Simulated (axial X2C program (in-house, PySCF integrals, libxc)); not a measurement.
**Relativistic diatomic calculation for ReP⁺**

System: ReP⁺, single determinant with Ω = 3/2.
Method: PBE0, two-component X2C with atomic mean-field Coulomb and Gaunt terms, Re dyall-cv3z, P dyall-v3z (cores contracted) (axial X2C program (in-house, PySCF integrals, libxc)).

Input:
```
{"zs": [75, 15], "q": 1, "bas": ["dyall-cv3z", "dyall-v3z"], "levels": ["PBE0", "HF", "M06"], "cc": true, "r0": 2.21, "thr": -2.0, "nmax": 90, "npts": 10, "nst": 2, "ntry": 6}
```

The line is the task of a batch: nuclear charges, charge, bases, the levels to run, a first guess of the distance and further settings. This report covers PBE0 with spin-orbit coupling. The log is that of the reference distance 2.097 Å, started from orbitals converged before.

Hardware: 1 thread of Arm Neoverse V2, 24 GiB of memory available, shared host.

Launched within a batch (the task file carries these settings):
```bash
python <driver script> task.json out
```

The program's output:
```
two-component X2C + atomic mean field  PBE0
basis functions 231  fitting functions 1184  grid points 5080
iter        total energy     max residual
   1     -17034.617882763     1.30e-05
   2     -17034.617882778     1.40e-05
   3     -17034.617882782     1.16e-05
   4     -17034.617882791     4.55e-06
   5     -17034.617882793     1.46e-06
   6     -17034.617882794     6.75e-07
converged
one-electron -23900.58941903  Coulomb 6956.30200758  exact exchange -88.43727540  xc functional -271.04812788  nuclear repulsion 283.89335350  atomic mean-field constant -14.73842156
```

The points of the curve:

| R (Å) | E (hartree) | dipole (D; origin at the first atom, positive when the second is positive) | highest filled (eV) | lowest empty (eV) |
| --- | --- | --- | --- | --- |
| 1.971 | −17034.611045 | 1.18 | −13.40 | −9.09 |
| 2.034 | −17034.616748 | 1.24 | −13.43 | −9.07 |
| 2.097 | −17034.617883 | 1.30 | −13.46 | −9.04 |
| 2.170 | −17034.615433 | 1.38 | −13.48 | −9.00 |
| 2.244 | −17034.610465 | 1.47 | −13.42 | −8.93 |

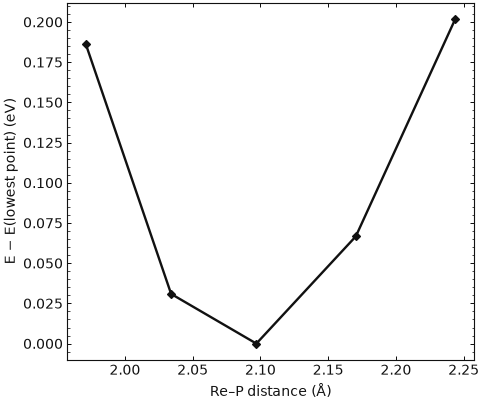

Energy at 5 bond lengths, for one set of occupations held fixed; the line joins the points. A polynomial of degree 3 through 5 points gives rₑ = 2.085 Å, ωₑ = 481.5 cm⁻¹ and Bₑ = 0.1459 cm⁻¹. The minimum lies 3.39 eV below Re⁺ + P, each computed as one determinant at the same level.

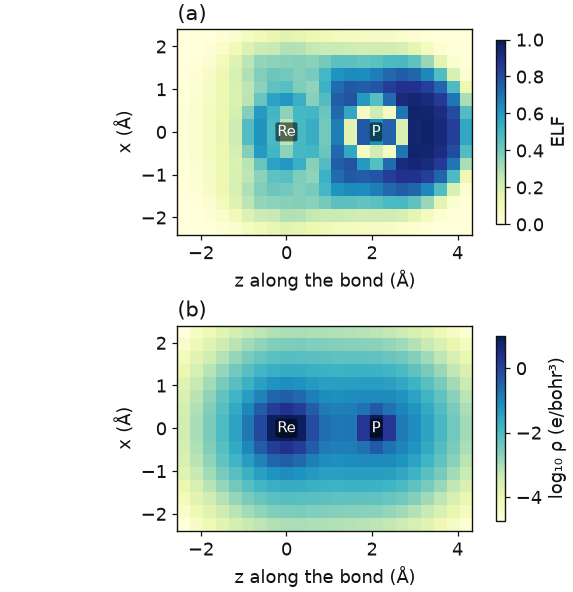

(a) electron localisation function; (b) electron density on a logarithmic scale, in a plane that holds the axis, at 2.10 Å, on points 0.3 Å apart (one half computed, the other mirrored); the structure near the nuclei is finer than these points.

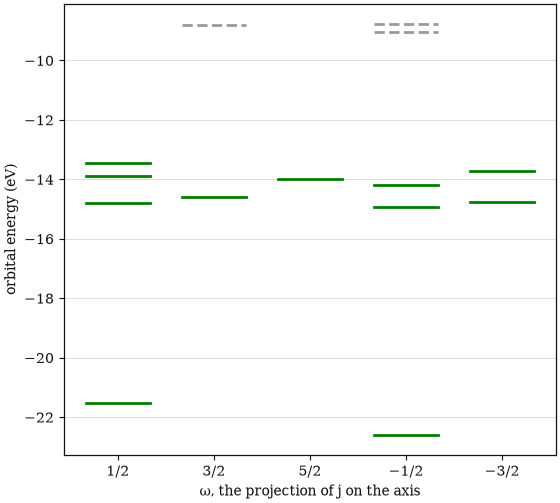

Orbital energies near the frontier at 2.10 Å, filled (solid) and empty (dashed). The highest filled spinor (1/2; 50 % Re s, 30 % P p) lies at −13.46 eV, the lowest empty one (−1/2; 39 % P p, 25 % Re d) at −9.04 eV.

Key numbers:

| quantity | value |
| --- | --- |
| outcome | converged |
| bond length rₑ | 2.085 Å |
| ωₑ | 481.5 cm⁻¹ |
| energy at the minimum | −17034.61795 hartree |
| depth below the fragments | 3.39 eV |
| wall time | 6.5 s |

Notes:

Caveats: 5 of the 10 points asked for were kept.
